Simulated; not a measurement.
# C2H4FNO2: harmonic frequencies at the relaxed geometry, by script

At which frequencies does C2H4FNO2 vibrate? Aim: harmonic frequencies at the relaxed geometry, for C2H4FNO2, run from a script.

Program: the Python package of the program. Level of theory: PBE/cc-pVDZ. These are calculated values, not measurements.

**1. Starting point**

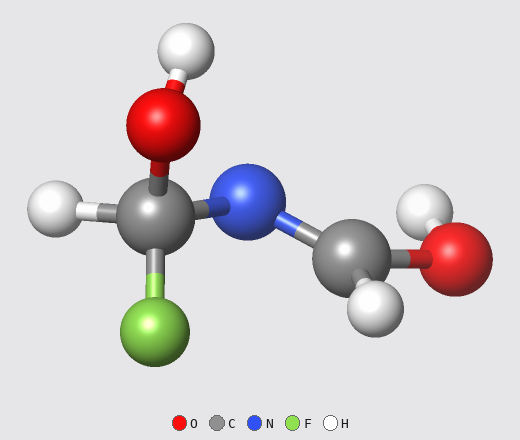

The starting structure, viewed from a chosen angle; oxygen red, carbon grey, nitrogen blue, fluorine green, hydrogen white.

Input file c2h4fno2.xyz:

```xyz
10

O     0.64290   -2.32950   -0.34230
C     0.52920   -1.01290    0.04490
N    -0.60270   -0.38830   -0.12210
C    -0.40670    0.98680    0.37680
O     0.11340    1.86610   -0.54580
F     0.25840    1.04000    1.51600
H    -0.25290   -2.53100   -0.69400
H     1.52400   -0.63280    0.45970
H    -1.47800    1.35700    0.67100
H    -0.24450    1.59340   -1.36120
```

**2. Script**

File freq_c2h4fno2.py:

```python
import argparse

import dft as az
from ase import Atoms
from ase.thermochemistry import IdealGasThermo
import numpy as np

parser = argparse.ArgumentParser(description='Harmonic frequencies of C2H4FNO2 at its relaxed geometry.')
parser.add_argument('--basis', required=True, help='Gaussian basis set')
parser.add_argument('--xc', default='pbe', help='exchange-correlation functional')
args = parser.parse_args()


def main() -> None:
    molecule = az.Crystal.molecule_from_extxyz('c2h4fno2.xyz')

    calculation = molecule.calculation().basis(gaussian=args.basis).functional(args.xc)
    symbols = [site.symbol for site in molecule.cartesian_sites]
    start = np.array([site.position_ang for site in molecule.cartesian_sites], dtype=float)
    report = calculation.relax(force_tolerance=0.003).run(threads=1).report
    end = np.array(report['positions_ang'])

    print('final positions (A) and the move of each atom')
    for symbol, xyz, old in zip(symbols, end, start):
        print(f'{symbol:2s} {xyz[0]:10.5f} {xyz[1]:10.5f} {xyz[2]:10.5f}   {np.linalg.norm(xyz - old):7.4f}')

    minimum = az.Crystal.molecule()
    for symbol, place in zip(symbols, end):
        minimum = minimum.atom(symbol, place.tolist())
    vibrating = (
        minimum.calculation()
        .basis(gaussian=args.basis)
        .functional(args.xc)
        .phonons(temperatures=(200, 600, 100))
    )
    vib = vibrating.run(threads=1).report['vibrations']
    sums = vib['harmonic_sums']
    modes = [m['omega_inv_cm'] for m in sums['modes_at_gamma'] if m['rigid_motion'] == 'no']
    print('frequencies (1/cm):', ' '.join(f'{w:.0f}' for w in modes))
    print('imaginary modes:', sum(w < 0 for w in modes), ' zero-point energy:', round(sums['zero_point_energy_ev'], 4), 'eV')
    gas = IdealGasThermo(vib_energies=[w / 8065.544 for w in modes if w > 0], geometry='linear' if len(modes) == 3 * len(symbols) - 5 else 'nonlinear',
                         atoms=Atoms(symbols, positions=end), symmetrynumber=1, spin=0.0)
    print(f'H(298 K) - E = {gas.get_enthalpy(298.15, verbose=False):.4f} eV')
    print(f'S(298 K, 1 bar) = {96485.33 * gas.get_entropy(298.15, 1e5, verbose=False):.1f} J/(mol K) with symmetry number 1')


if __name__ == '__main__':
    main()
```

**3. The calls as engine input**

The engine receives this input (first run):

```yaml
crystal:
  periodic: [false, false, false]
  atoms:
    - { symbol: O, position_ang: [0.6429, -2.3295, -0.3423] }
    - { symbol: C, position_ang: [0.5292, -1.0129, 0.0449] }
    - { symbol: "N", position_ang: [-0.6027, -0.3883, -0.1221] }
    - { symbol: C, position_ang: [-0.4067, 0.9868, 0.3768] }
    - { symbol: O, position_ang: [0.1134, 1.8661, -0.5458] }
    - { symbol: F, position_ang: [0.2584, 1.04, 1.516] }
    - { symbol: H, position_ang: [-0.2529, -2.531, -0.694] }
    - { symbol: H, position_ang: [1.524, -0.6328, 0.4597] }
    - { symbol: H, position_ang: [-1.478, 1.357, 0.671] }
    - { symbol: H, position_ang: [-0.2445, 1.5934, -1.3612] }
basis:
  gaussian:
    orbitals: cc-pVDZ
hamiltonian:
  xc: pbe
relax:
  f_tol: 0.003
```

**4. The run**

Command:

```bash
> python freq_c2h4fno2.py --basis cc-pVDZ
```

The program printed:

```text
final positions (A) and the move of each atom
O     0.57554   -2.37028   -0.30056    0.0891
C     0.46565   -1.12440    0.19717    0.1991
N    -0.39944   -0.29363   -0.25648    0.2614
C    -0.45189    1.02190    0.31534    0.0840
O    -0.54910    1.98911   -0.66381    0.6841
F     0.68800    1.28348    1.13245    0.6253
H    -0.11399   -2.43003   -1.00351    0.3540
H     1.19522   -0.93822    1.00697    0.7077
H    -1.33080    1.13773    0.98498    0.4103
H     0.00390    1.67315   -1.40955    0.2653
frequencies (1/cm): 104 206 221 315 423 505 552 678 697 900 981 998 1108 1181 1260 1294 1312 1337 1389 1696 2994 3081 3550 3624
imaginary modes: 0  zero-point energy: 1.8849 eV
H(298 K) - E = 2.0793 eV
S(298 K, 1 bar) = 327.5 J/(mol K) with symmetry number 1
```

It took 3.2 min on 1 thread of Arm Neoverse V1, shared host; peak memory 0.27 GiB.

**5. Inputs of later runs**

The engine's inputs for the other runs:

Run 2, against run 1:

```diff
@@ -4,10 +4,10 @@
-    - { symbol: O, position_ang: [0.6429, -2.3295, -0.3423] }
-    - { symbol: C, position_ang: [0.5292, -1.0129, 0.0449] }
-    - { symbol: "N", position_ang: [-0.6027, -0.3883, -0.1221] }
-    - { symbol: C, position_ang: [-0.4067, 0.9868, 0.3768] }
-    - { symbol: O, position_ang: [0.1134, 1.8661, -0.5458] }
-    - { symbol: F, position_ang: [0.2584, 1.04, 1.516] }
-    - { symbol: H, position_ang: [-0.2529, -2.531, -0.694] }
-    - { symbol: H, position_ang: [1.524, -0.6328, 0.4597] }
-    - { symbol: H, position_ang: [-1.478, 1.357, 0.671] }
-    - { symbol: H, position_ang: [-0.2445, 1.5934, -1.3612] }
+    - { symbol: O, position_ang: [0.5755394128800354, -2.3702845105641304, -0.30055603702894057] }
+    - { symbol: C, position_ang: [0.4656496512023619, -1.1243956388579932, 0.19717388279877046] }
+    - { symbol: "N", position_ang: [-0.39943701617717126, -0.29363454455752636, -0.2564824629386373] }
+    - { symbol: C, position_ang: [-0.4518853455186514, 1.0219014749177509, 0.3153419232908041] }
+    - { symbol: O, position_ang: [-0.5490986652238243, 1.9891076930071876, -0.6638106026200665] }
+    - { symbol: F, position_ang: [0.6880017658685775, 1.2834840763783621, 1.1324479576786315] }
+    - { symbol: H, position_ang: [-0.11399388426980003, -2.4300276328729407, -1.003514169197905] }
+    - { symbol: H, position_ang: [1.1952220022111713, -0.9382227131918245, 1.0069687791422346] }
+    - { symbol: H, position_ang: [-1.3307973639197377, 1.137726724054785, 0.9849798788526437] }
+    - { symbol: H, position_ang: [0.0038994429470388167, 1.67314507168633, -1.4095491499775346] }
@@ -19,2 +19,5 @@
-relax:
-  f_tol: 0.003
+phonons:
+  temperatures:
+    t_min: 200.0
+    t_max: 600.0
+    t_step: 100.0
```

**6. The engine's runs**

The 2 runs, in the order started:

```
run  kind of run  energy from run 2 (eV)  SCF cycles in all  CPU time (s)
  1   relaxation                  0.0000                158            69
  2      phonons                  0.0000                378           120
```

**7. Path of the relaxation of run 1**

Step by step:

| step | energy from step 1 (eV) | largest force component (eV/Å) |
| --- | --- | --- |
| 1 | 0.0000 | 5.0313 |
| 2 | -0.3574 | 1.3645 |
| 3 | -0.4152 | 0.7187 |
| 4 | -0.4383 | 1.1104 |
| 5 | -0.4776 | 0.3046 |
| 6 | -0.5195 | 0.2291 |
| 7 | -0.5409 | 1.1103 |
| 8 | -0.6040 | 0.7211 |
| 9 | -0.6390 | 0.4814 |
| 10 | -0.6477 | 0.2826 |
| 11 | -0.6505 | 0.3853 |
| 12 | -0.6547 | 0.1487 |
| 13 | -0.6561 | 0.0832 |
| 14 | -0.6566 | 0.0229 |
| 15 | -0.6566 | 0.0106 |
| 16 | -0.6566 | 0.0069 |
| 17 | -0.6566 | 0.0037 |
| 18 | -0.6566 | 0.0018 |

Step 1 is the start.

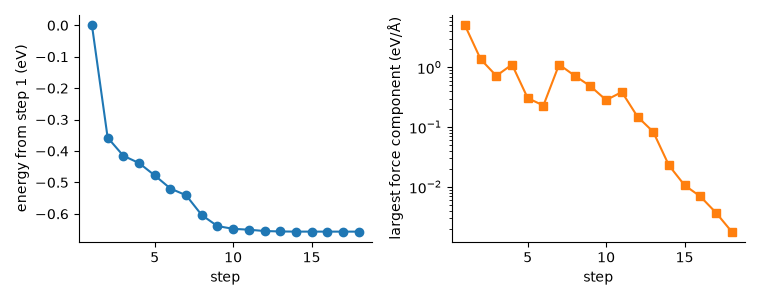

Energy and largest force along the relaxation.

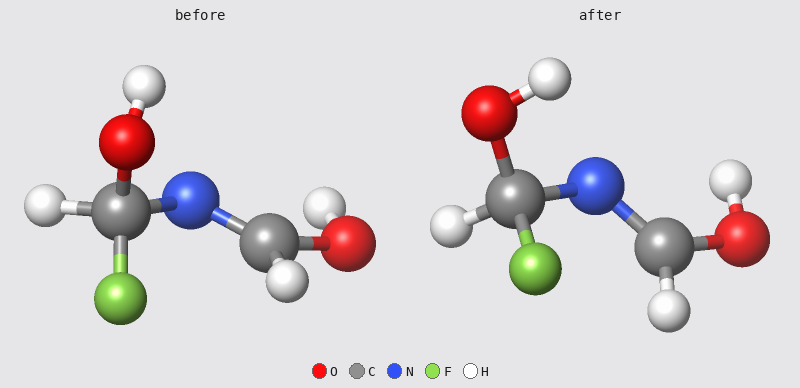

The structure before (left) and after (right) the relaxation, drawn at the same scale.

Before: Bond lengths: O1–C2 1.377 Å, C2–N3 1.304 Å, N3–C4 1.476 Å, C4–O5 1.377 Å, C4–F6 1.320 Å, O1–H7 0.983 Å, C2–H8 1.143 Å, C4–H9 1.171 Å, O5–H10 0.931 Å. Angles: O1–C2–N3 119.6°, O1–C2–H8 110.4°, N3–C2–H8 130.0°, C2–O1–H7 102.8°, C2–N3–C4 106.7°, N3–C4–O5 114.8°, N3–C4–F6 113.3°, N3–C4–H9 105.0°, O5–C4–F6 111.2°, O5–C4–H9 108.2°, F6–C4–H9 103.4°, C4–O5–H10 104.7°.

After: Bond lengths: O1–C2 1.346 Å, C2–N3 1.282 Å, N3–C4 1.435 Å, C4–O5 1.380 Å, C4–F6 1.427 Å, O1–H7 0.986 Å, C2–H8 1.106 Å, C4–H9 1.111 Å, O5–H10 0.981 Å. Angles: O1–C2–N3 121.6°, O1–C2–H8 111.9°, N3–C2–H8 126.5°, C2–O1–H7 105.2°, C2–N3–C4 118.5°, N3–C4–O5 111.2°, N3–C4–F6 111.5°, N3–C4–H9 111.4°, O5–C4–F6 109.5°, O5–C4–H9 107.4°, F6–C4–H9 105.5°, C4–O5–H10 105.9°.

**8. Vibrations**

Frequencies (cm⁻¹; negative: imaginary): 104, 206, 221, 315, 423, 505, 552, 678, 697, 900, 981, 998, 1108, 1181, 1260, 1294, 1312, 1337, 1389, 1696, 2994, 3081, 3550, 3624.

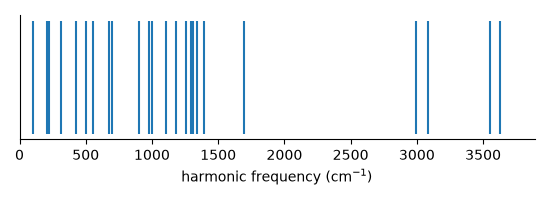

The harmonic frequencies as lines of equal height (no intensities).

**9. Summary of results**

```
                             quantity        value
                        runs compared            2
     moves of the relaxation of run 1           17
               energy gained in run 1     0.657 eV
last largest force component of run 1  0.0018 eV/Å
                    highest frequency    3624 cm⁻¹
                      imaginary modes            0
                    zero-point energy     1.885 eV
```

Run 1: After 17 moves the largest shift is 0.708 Å, of atom 8 (H). All frequencies are real, so the geometry is a minimum. The values are harmonic; measured fundamentals also hold anharmonic shifts, mostly downward for stretches. What to keep in mind:
- The frequencies are harmonic and unscaled, in a modest basis.
- The result belongs to the one conformer reached from this start, and soft torsions count as harmonic oscillators.
- The entropy takes a symmetry number of 1; a symmetric molecule's is lower by R ln(sigma).
